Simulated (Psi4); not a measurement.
Single-point calculation, with input and output: SnH3

- system: SnH3, multiplicity 2, SMILES [SnH3]
- method: OREMP2/def2-SVP, UHF, core potentials def2 (Psi4 1.11)

The geometry comes from this level: PBE0-D4/def2-TZVP.

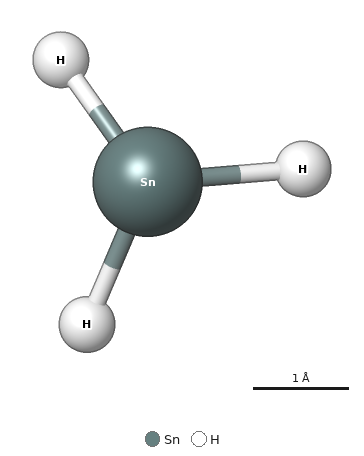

Figure 1. The structure (ball-and-stick view, seen on its broad side). Sticks mark near contacts.

Summary

- outcome: converged
- total energy: −215.187833 hartree
- SCF energy: −215.038598 hartree
- MP2 energy: −215.165185 hartree
- correlation energy: −0.149234 hartree
- basis functions: 41
- ⟨S²⟩: 0.753
- hardware: 1 thread of AMD EPYC (Zen 3), 64 GiB of memory available, shared host
- wall time: 22 s
- peak memory: 0.2 GiB

Input (job.dat)
```
memory 1.6 GB

molecule system {
  0 2
  Sn
  H 1 R2
  H 1 R3 2 A3
  H 1 R4 3 A4 2 D4

  R2 = 1.714805
  R3 = 1.714782
  A3 = 109.64397
  R4 = 1.714845
  A4 = 109.64518
  D4 = -120.42759
  symmetry c1
}

set {
  basis     def2-SVP
  reference uhf
  scf_type  pk
  cc_type   conv
}

e_tot, wfn = energy("oremp2", return_wfn=True)
```

Command:
```bash
psi4 -n 1 job.dat job.out
```

Log
```
Psi4 1.11 release

   => Loading Basis Set <=

    Name: DEF2-SVP
    Role: ORBITAL
    Keyword: BASIS

    !!!  WARNING: ECP capability is in beta. Please check occupations closely.  !!!

         ---------------------------------------------------------
                                   SCF
                              UHF Reference
                        1 Threads,   1525 MiB Core
         ---------------------------------------------------------

  ==> Geometry <==

    Molecular point group: c1
    Full point group: C1

    Geometry (in Angstrom), charge = 0, multiplicity = 2:

       Center              X                  Y                   Z               Mass
    ------------   -----------------  -----------------  -----------------  -----------------
         SN          -0.011417365973    -0.006534710370    -0.004606208026   119.902201630000
         H           -0.011417365973    -0.006534710370     1.710198791974     1.007825032230
         H           -0.011417365973     1.608446536080    -0.581072062297     1.007825032230
         H            1.381173008100    -0.824469179147    -0.581120413272     1.007825032230

  Running in c1 symmetry.

  Rotational constants: A =      3.43553  B =      3.43536  C =      2.12854 [cm^-1]
  Rotational constants: A = 102994.46701  B = 102989.55482  C =  63812.04798 [MHz]
  Nuclear repulsion =   20.933400285367721

  Charge       = 0
  Multiplicity = 2
  Electrons    = 25
  Nalpha       = 13
  Nbeta        = 12

  ==> Algorithm <==

  SCF Algorithm Type is PK.
  DIIS enabled.
  MOM disabled.
  Fractional occupation disabled.
  Guess Type is SAD.
  Energy threshold   = 1.00e-08
  Density threshold  = 1.00e-08
  Integral threshold = 1.00e-12

  ==> Primary Basis <==

  Basis Set: DEF2-SVP
    Blend: DEF2-SVP
    Number of shells: 19
    Number of basis functions: 41
    Number of Cartesian functions: 43
    Spherical Harmonics?: true
    Max angular momentum: 2

  Core potential: DEF2-SVP
    Number of shells: 4
    Number of ECP primitives: 18
    Number of ECP core electrons: 28
    Max angular momentum: 3

  ==> Integral Setup <==

  Using in-core PK algorithm.
   Calculation information:
      Number of atoms:                   4
      Number of AO shells:              19
      Number of primitives:             38
      Number of atomic orbitals:        43
      Number of basis functions:        41

      Integral cutoff                 1.00e-12
      Number of threads:                 1

  Performing in-core PK
  Using 742182 doubles for integral storage.
  We computed 18145 shell quartets total.
  Whereas there are 18145 unique shell quartets.

  ==> DiskJK: Disk-Based J/K Matrices <==

    J tasked:                  Yes
    K tasked:                  Yes
    wK tasked:                  No
    Memory [MiB]:             1144
    Schwarz Cutoff:          1E-12

  Minimum eigenvalue in the overlap matrix is 2.6390558378E-02.
  Reciprocal condition number of the overlap matrix is 6.9509230245E-03.
    Using symmetric orthogonalization.

  ==> Pre-Iterations <==

  SCF Guess: Superposition of Atomic Densities via on-the-fly atomic UHF (no occupation information).

   -------------------------
    Irrep   Nso     Nmo
   -------------------------
     A         41      41
   -------------------------
    Total      41      41
   -------------------------

  ==> Iterations <==

                        Total Energy        Delta E     RMS |[F,P]|

   @UHF iter SAD:  -213.24076814387274   -2.13241e+02   0.00000e+00
   @UHF iter   1:  -215.02436247207800   -1.78359e+00   3.75004e-03 ADIIS/DIIS
   @UHF iter   2:  -215.03739174996446   -1.30293e-02   9.77502e-04 ADIIS/DIIS
   @UHF iter   3:  -215.03836311623078   -9.71366e-04   2.59140e-04 ADIIS/DIIS
   @UHF iter   4:  -215.03857835881595   -2.15243e-04   6.43062e-05 DIIS
   @UHF iter   5:  -215.03859464510384   -1.62863e-05   2.31339e-05 DIIS
   @UHF iter   6:  -215.03859726286291   -2.61776e-06   1.20367e-05 DIIS
   @UHF iter   7:  -215.03859818800112   -9.25138e-07   5.06602e-06 DIIS
   @UHF iter   8:  -215.03859836206982   -1.74069e-07   9.41015e-07 DIIS
   @UHF iter   9:  -215.03859836608038   -4.01056e-09   1.72464e-07 DIIS
   @UHF iter  10:  -215.03859836620666   -1.26278e-10   4.22433e-08 DIIS
   @UHF iter  11:  -215.03859836621430   -7.64544e-12   1.38723e-08 DIIS
   @UHF iter  12:  -215.03859836621552   -1.22213e-12   5.02371e-09 DIIS
  Energy and wave function converged.

  ==> Post-Iterations <==

   @Spin Contamination Metric:   3.103093390E-03
   @S^2 Expected:                7.500000000E-01
   @S^2 Observed:                7.531030934E-01
   @S   Expected:                5.000000000E-01
   @S   Observed:                5.000000000E-01

    Orbital Energies [Eh]
    ---------------------

    Alpha Occupied:

       1A     -5.866565     2A     -4.058535     3A     -4.052124
       4A     -4.052124     5A     -1.322308     6A     -1.322308
       7A     -1.321470     8A     -1.316227     9A     -1.316227
      10A     -0.675817    11A     -0.450945    12A     -0.450941
      13A     -0.314673

    Alpha Virtual:

      14A      0.126920    15A      0.126922    16A      0.157943
      17A      0.266717    18A      0.347377    19A      0.347377
      20A      0.349707    21A      0.466654    22A      0.466654
      23A      0.554140    24A      0.591021    25A      0.591022
      26A      0.763144    27A      0.980896    28A      0.980919
      29A      1.627034    30A      1.702954    31A      1.702958
      32A      1.805681    33A      1.902190    34A      1.902201
      35A      2.021498    36A      2.193425    37A      2.193427
      38A     14.997949    39A     15.364828    40A     15.364841
      41A     52.282271

    Beta Occupied:

       1A     -5.861472     2A     -4.051546     3A     -4.051546
       4A     -4.048619     5A     -1.318957     6A     -1.318956
       7A     -1.314571     8A     -1.312713     9A     -1.312713
      10A     -0.631956    11A     -0.437141    12A     -0.437136

    Beta Virtual:

      13A      0.018312    14A      0.149339    15A      0.149340
      16A      0.174089    17A      0.285638    18A      0.358489
      19A      0.358489    20A      0.401343    21A      0.499382
      22A      0.499382    23A      0.603145    24A      0.607181
      25A      0.607182    26A      0.774602    27A      0.992830
      28A      0.992853    29A      1.630868    30A      1.711108
      31A      1.711112    32A      1.811463    33A      1.908328
      34A      1.908339    35A      2.026326    36A      2.199146
      37A      2.199148    38A     15.012609    39A     15.367979
      40A     15.367992    41A     52.284378

    Final Occupation by Irrep:
              A
    DOCC [    12 ]
    SOCC [     1 ]
    NA   [    13 ]
    NB   [    12 ]

  @UHF Final Energy:  -215.03859836621552

   => Energetics <=

    Nuclear Repulsion Energy =             20.9334002853677212
    One-Electron Energy =                -419.3264041632456838
    Two-Electron Energy =                 183.3544055116624349
    Total Energy =                       -215.0385983662155240

  UHF NO Occupations:
  HONO-2 :   11  A 1.9998538
  HONO-1 :   12  A 1.9987780
  HONO-0 :   13  A 1.0000000
  LUNO+0 :   14  A 0.0012220
  LUNO+1 :   15  A 0.0001462
  LUNO+2 :   16  A 0.0001462
  LUNO+3 :   17  A 0.0000123

Computation Completed

Properties will be evaluated at   0.000000,   0.000000,   0.000000 [a0]

Properties computed using the SCF density matrix

 Multipole Moments:

 ------------------------------------------------------------------------------------
     Multipole            Electronic (a.u.)      Nuclear  (a.u.)        Total (a.u.)
 ------------------------------------------------------------------------------------

 L = 1.  Multiply by 2.5417464519 to convert [e a0] to [Debye]
 Dipole X            :         -2.2420950            2.0922220           -0.1498729
 Dipole Y            :         -1.2832164            1.1974798           -0.0857366
 Dipole Z            :         -0.9045390            0.8440835           -0.0604556
 Magnitude           :                                                    0.1829414

 ------------------------------------------------------------------------------------

	total time  =          2 seconds =       0.03 minutes
 MINTS: Wrapper to libmints.

   Calculation information:
      Number of threads:                 1
      Number of atoms:                   4
      Number of AO shells:              19
      Number of SO shells:              19
      Number of primitives:             38
      Number of atomic orbitals:        43
      Number of basis functions:        41

      Number of irreps:                  1
      Integral cutoff                 1.00e-12
      Number of functions per irrep: [  41 ]

 OEINTS: Overlap, kinetic, potential, dipole, and quadrupole integrals
         stored in file 35.

      Computing two-electron integrals...done
      Computed 224515 non-zero two-electron integrals.
        Stored in file 33.

  Module OCC Options:
  ----------------------------------------------------------------------------
  ACTIVE                        => (empty)
  BASIS_RELATIVISTIC            => (empty)
  BENCH                         => (empty)
  CACHELEVEL                    => (empty)
  CCL_ENERGY                    => (empty)
  CC_MAXITER                    => (empty)
  CC_TYPE                       => CONV            !
  CEPA_OS_SCALE                 => (empty)
  CEPA_SOS_SCALE                => (empty)
  CEPA_SS_SCALE                 => (empty)
  CEPA_TYPE                     => (empty)
  CI_TYPE                       => (empty)
  CUBEPROP_BASIS_FUNCTIONS      => (empty)
  CUBEPROP_FILEPATH             => (empty)
  CUBEPROP_ISOCONTOUR_THRESHOLD => (empty)
  CUBEPROP_ORBITALS             => (empty)
  CUBEPROP_TASKS                => (empty)
  CUBIC_BASIS_TOLERANCE         => (empty)
  CUBIC_BLOCK_MAX_POINTS        => (empty)
  CUBIC_GRID_OVERAGE            => (empty)
  CUBIC_GRID_SPACING            => (empty)
  CUTOFF                        => (empty)
  DDX                           => (empty)
  DEBUG                         => (empty)
  DERTYPE                       => (empty)
  DF_BASIS_CC                   => (empty)
  DIE_IF_NOT_CONVERGED          => (empty)
  DIIS_MAX_VECS                 => (empty)
  DIIS_MIN_VECS                 => (empty)
  DKH_ORDER                     => (empty)
  DOCC                          => (empty)
  DO_DIIS                       => (empty)
  DO_LEVEL_SHIFT                => (empty)
  DO_SCS                        => (empty)
  DO_SOS                        => (empty)
  E3_SCALE                      => (empty)
  EA_POLES                      => (empty)
  EKT_EA                        => (empty)
  EKT_IP                        => (empty)
  EP_EA_POLES                   => (empty)
  EP_IP_POLES                   => (empty)
  EP_MAXITER                    => (empty)
  EXTERNAL_POTENTIAL_SYMMETRY   => (empty)
  E_CONVERGENCE                 => 1e-06           !
  FREEZE_CORE                   => (empty)
  FREEZE_CORE_POLICY            => (empty)
  FROZEN_DOCC                   => (empty)
  FROZEN_UOCC                   => (empty)
  INTEGRAL_PACKAGE              => (empty)
  IP_POLES                      => (empty)
  LEVEL_SHIFT                   => (empty)
  LITERAL_CFOUR                 => (empty)
  LS_THC_BASIS_TOLERANCE        => (empty)
  LS_THC_DF                     => (empty)
  LS_THC_PRUNING_SCHEME         => (empty)
  LS_THC_RADIAL_POINTS          => (empty)
  LS_THC_SPHERICAL_POINTS       => (empty)
  LS_THC_S_EPSILON              => (empty)
  LS_THC_WEIGHTS_TOLERANCE      => (empty)
  MAT_NUM_COLUMN_PRINT          => (empty)
  MAX_MOGRAD_CONVERGENCE        => (empty)
  MAX_RADIAL_MOMENT             => (empty)
  MBIS_D_CONVERGENCE            => (empty)
  MBIS_MAXITER                  => (empty)
  MBIS_PRUNING_SCHEME           => (empty)
  MBIS_RADIAL_POINTS            => (empty)
  MBIS_SPHERICAL_POINTS         => (empty)
  MOGRAD_DAMPING                => (empty)
  MOLDEN_WITH_VIRTUAL           => (empty)
  MO_MAXITER                    => (empty)
  MO_READ                       => (empty)
  MO_STEP_MAX                   => (empty)
  MO_WRITE                      => (empty)
  MP2_OS_SCALE                  => (empty)
  MP2_SOS_SCALE                 => (empty)
  MP2_SOS_SCALE2                => (empty)
  MP2_SS_SCALE                  => (empty)
  MP2_TYPE                      => (empty)
  MP_TYPE                       => (empty)
  NAT_ORBS                      => (empty)
  NUM_FROZEN_DOCC               => (empty)
  NUM_FROZEN_UOCC               => (empty)
  NUM_GPUS                      => (empty)
  OCC_ORBS_PRINT                => (empty)
  OEPROP                        => (empty)
  OPT_METHOD                    => (empty)
  ORBITAL_OPTIMIZER_PACKAGE     => (empty)
  ORB_OPT                       => TRUE            !
  ORB_RESP_SOLVER               => (empty)
  ORTH_TYPE                     => (empty)
  OS_SCALE                      => (empty)
  PARENT_SYMMETRY               => (empty)
  PCG_BETA_TYPE                 => (empty)
  PCG_CONVERGENCE               => (empty)
  PCG_MAXITER                   => (empty)
  PCM                           => (empty)
  PE                            => (empty)
  PRINT                         => (empty)
  PRINT_NOONS                   => (empty)
  PROPERTIES                    => (empty)
  PROPERTIES_ORIGIN             => (empty)
  PUREAM                        => (empty)
  QC_MODULE                     => (empty)
  RAS1                          => (empty)
  RAS2                          => (empty)
  RAS3                          => (empty)
  RAS4                          => (empty)
  RELATIVISTIC                  => (empty)
  RELAXED                       => (empty)
  REMP_A                        => (empty)
  RESTRICTED_DOCC               => (empty)
  RESTRICTED_UOCC               => (empty)
  RMS_MOGRAD_CONVERGENCE        => (empty)
  R_CONVERGENCE                 => (empty)
  SCF_TYPE                      => PK              !
  SCREENING                     => (empty)
  SCS_TYPE                      => (empty)
  SOCC                          => (empty)
  SOS_TYPE                      => (empty)
  SPIN_SCALE_TYPE               => NONE            !
  SS_SCALE                      => (empty)
  SYMMETRIZE                    => (empty)
  TPDM_ABCD_TYPE                => (empty)
  WFN                           => (empty)
  WFN_TYPE                      => OREMP           !
  WRITER_FILE_LABEL             => (empty)
  ZORA_BASIS_TOLERANCE          => (empty)
  ZORA_NR_DEBUG                 => (empty)
  ZORA_PRUNING_SCHEME           => (empty)
  ZORA_RADIAL_POINTS            => (empty)
  ZORA_SPHERICAL_POINTS         => (empty)

 ==============================================================================
 ==============================================================================
 ==============================================================================

                           OO-REMP2

 ==============================================================================
 ==============================================================================
 ==============================================================================

	For this energy convergence, default RMS orbital gradient is:     3.16e-07
	For this energy convergence, default MAX orbital gradient is:     2.00e-06
	MO spaces per irreps...

	IRREP   FC   AOCC  BOCC  AVIR    BVIR  FV
	==========================================
	   A     0    13    12    28     29     0
	==========================================

	Computing MP2 energy using SCF MOs (Canonical MP2)...
	==============================================================================
	Nuclear Repulsion Energy (a.u.)    :    20.93340028536772
	SCF Energy (a.u.)                  :  -215.03859836621552
	REF Energy (a.u.)                  :  -215.03859836621555
	Alpha-Alpha Contribution (a.u.)    :    -0.01517308040361
	Alpha-Beta Contribution (a.u.)     :    -0.10154315760143
	Beta-Beta Contribution (a.u.)      :    -0.00987077026996
	Scaled_SS Correlation Energy (a.u.):    -0.00834795022452
	Scaled_OS Correlation Energy (a.u.):    -0.12185178912172
	SCS-MP2 Total Energy (a.u.)        :  -215.16879810556179
	SOS-MP2 Total Energy (a.u.)        :  -215.17060447109742
	SCSN-MP2 Total Energy (a.u.)       :  -215.08267554340105
	SCS-MP2-VDW Total Energy (a.u.)    :  -215.18109553328216
	SOS-PI-MP2 Total Energy (a.u.)     :  -215.18075878685755
	MP2 Correlation Energy (a.u.)      :    -0.12658700827500
	MP2 Total Energy (a.u.)            :  -215.16518537449056
	==============================================================================

	Using A=     0.15 as REMP mixing parameter

	Number of alpha independent-pairs:364
	Number of beta independent-pairs :348

 ==============================================================================
 ================ Performing OREMP iterations... =============================
 ==============================================================================
	            Minimizing REMP-L Functional
	            ---------------------------
 Iter       E_total           DE           RMS MO Grad      MAX MO Grad      RMS T2
 ----    ---------------    ----------     -----------      -----------     ----------
   1     -215.1654468298     -2.61e-04       1.01e-03         7.17e-03        3.62e-07
   2     -215.1816298047     -1.62e-02       6.15e-04         6.00e-03        1.23e-07
   3     -215.1866081861     -4.98e-03       2.74e-04         2.41e-03        3.73e-08
   4     -215.1879644574     -1.36e-03       8.88e-05         9.87e-04        8.40e-09
   5     -215.1878388570      1.26e-04       3.33e-05         4.66e-04        2.86e-09
   6     -215.1878358200      3.04e-06       1.22e-05         1.89e-04        1.13e-09
   7     -215.1878289394      6.88e-06       4.40e-06         6.55e-05        4.35e-10
   8     -215.1878340020     -5.06e-06       1.58e-06         2.21e-05        1.42e-10
   9     -215.1878329973      1.00e-06       5.16e-07         6.18e-06        3.78e-11
  10     -215.1878329194      7.78e-08       2.54e-07         2.01e-06        1.08e-11
  11     -215.1878327656      1.54e-07       1.05e-07         9.54e-07        4.82e-12

 ==============================================================================
 ======================== OREMP ITERATIONS ARE CONVERGED ======================
 ==============================================================================

	==============================================================================
	================ OREMP FINAL RESULTS ==============================
	==============================================================================
	Nuclear Repulsion Energy (a.u.)    :    20.93340028536772
	SCF Energy (a.u.)                  :  -215.03859836621552
	REF Energy (a.u.)                  :  -215.03654362355286
	Alpha-Alpha Contribution (a.u.)    :    -0.01656904105192
	Alpha-Beta Contribution (a.u.)     :    -0.12426085015784
	Beta-Beta Contribution (a.u.)      :    -0.01045927341892
	OREMP Correlation Energy (a.u.)    :    -0.14923439936871
	Eoremp - Eref (a.u.)               :    -0.15128914203137
	OREMP Total Energy (a.u.)          :  -215.18783276558423
	==============================================================================

	total time  =         17 seconds =       0.28 minutes

    Psi4 run time: 0:00:19.15
```
